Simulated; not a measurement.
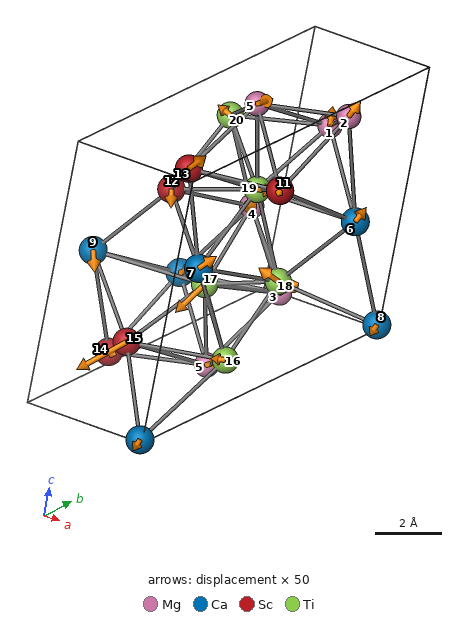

A relaxation of solid CaMgScTi (a generated structure, set up in P1) (coarse preliminary run). The starting structure is drawn; orange arrows show the displacements, magnified 50 times.

The picture is a ball-and-stick view of the cell of the calculation, reduced to other axes, seen slightly off an axis. Lengths and directions refer to the drawn axes.

Case: elements placed on the fcc lattice at random, relaxed further on a centred mesh.

The calculation used DFT PBE, scalar-relativistic, plane waves, PAW.

Input file:
```yaml
crystal:
  lattice:
    - [-7.8328662874, 5.371744797, 2.0658065668]
    - [7.6360183486, 5.0229243906, -1.9587095703]
    - [-2.3620695121, -5.2284453564, -5.7373608305]
  atoms:
    - { symbol: Mg, position: [0.5459336646, 0.811077843, 0.9107599144] }
    - { symbol: Mg, position: [0.2137747567, 0.343303275, 0.5534353486] }
    - { symbol: Mg, position: [0.6146807487, 0.5118867858, 0.6556707207] }
    - { symbol: Mg, position: [0.7268143903, 0.2452194774, 0.5334198212] }
    - { symbol: Mg, position: [0.4991023209, 0.5035707718, 0.9887147132] }
    - { symbol: Ca, position: [0.1294748647, 0.6829219467, 0.8153007585] }
    - { symbol: Ca, position: [0.2567725341, 0.7377543967, 0.4859582807] }
    - { symbol: Ca, position: [0.0250346769, 0.0161989267, 0.014316378] }
    - { symbol: Ca, position: [0.8516294849, 0.2829939049, 0.1988225432] }
    - { symbol: Ca, position: [0.912456397, 0.6404469547, 0.0969410102] }
    - { symbol: Sc, position: [0.0878273416, 0.3393030109, 0.8741931633] }
    - { symbol: Sc, position: [0.6952992802, 0.9646791441, 0.6607605244] }
    - { symbol: Sc, position: [0.3978143464, 0.4949605275, 0.2977352866] }
    - { symbol: Sc, position: [0.8019904259, 0.6738842511, 0.4540836631] }
    - { symbol: Sc, position: [0.4423764167, 0.1624195712, 0.0730665101] }
    - { symbol: Ti, position: [0.1625742246, 0.0475765243, 0.641671] }
    - { symbol: Ti, position: [0.5139223389, 0.1802219199, 0.7384840732] }
    - { symbol: Ti, position: [0.3371580056, 0.0694636684, 0.3883820329] }
    - { symbol: Ti, position: [0.4615029343, 0.8125470841, 0.2418517719] }
    - { symbol: Ti, position: [0.8418819332, 0.9790151765, 0.3836340811] }
  symmetry: { detect: false }
basis:
  ecutwfc: 420
kpoints:
  mp_grid: { grid: [3, 3, 4] }
hamiltonian:
  xc: pbe
scf:
  occupations: { method: gaussian, width: 0.1 }
  lower_state_search: "off"
output:
  forces: true
  stress: true
  eigenvalues: true
relax:
  adjacent_minimum: "off"
  f_tol: 0.04
  max_steps: 25
  cell: { stress_tol: 0.3 }
```

Run as
```bash
dft run input.yaml --threads 4 --pin off --max-ram 9216MiB --backend cpu --events-out ev --progress --plain --runs-dir out
```

What did the optimiser do to the structure, and how much energy did it gain?

The energy falls by 0.2 meV per atom in 2 accepted moves (3 points after the start). Largest force component: 0.049 eV/Å at the start, 0.032 eV/Å at the end. The pressure goes from 0.04 to 0.00 GPa. At 1 point the geometry stayed and the basis and grid were re-selected for the new cell (energy shift of less than 0.05 meV per atom at most each time). Sc15 moves most relative to the cell: 0.035 Å roughly along [−1 −3 0]. Largest moves by element: Sc 0.035 Å, Ti 0.025 Å, Mg 0.022 Å, Ca 0.015 Å. Cell: a 8.058 → 8.069 Å (+0.1 %), b 8.114 → 8.100 Å (−0.2 %), c 9.332 → 9.336 Å (0.0 %), α 64.4° → 64.5°, γ 80.0° → 80.1°. Volume +0.1 %. Some distances before and after: Mg3–Sc15 3.690 → 3.634 Å, Mg5–Sc15 3.409 → 3.444 Å, Mg4–Sc15 3.510 → 3.481 Å, Mg3–Ca8 3.615 → 3.642 Å. The space group stays P1 (No. 1). Cost: 110 s on 4 threads of Intel(R) Xeon(R) Platinum 8488C (Sapphire Rapids) (shared host), peak memory 2.3 GiB.
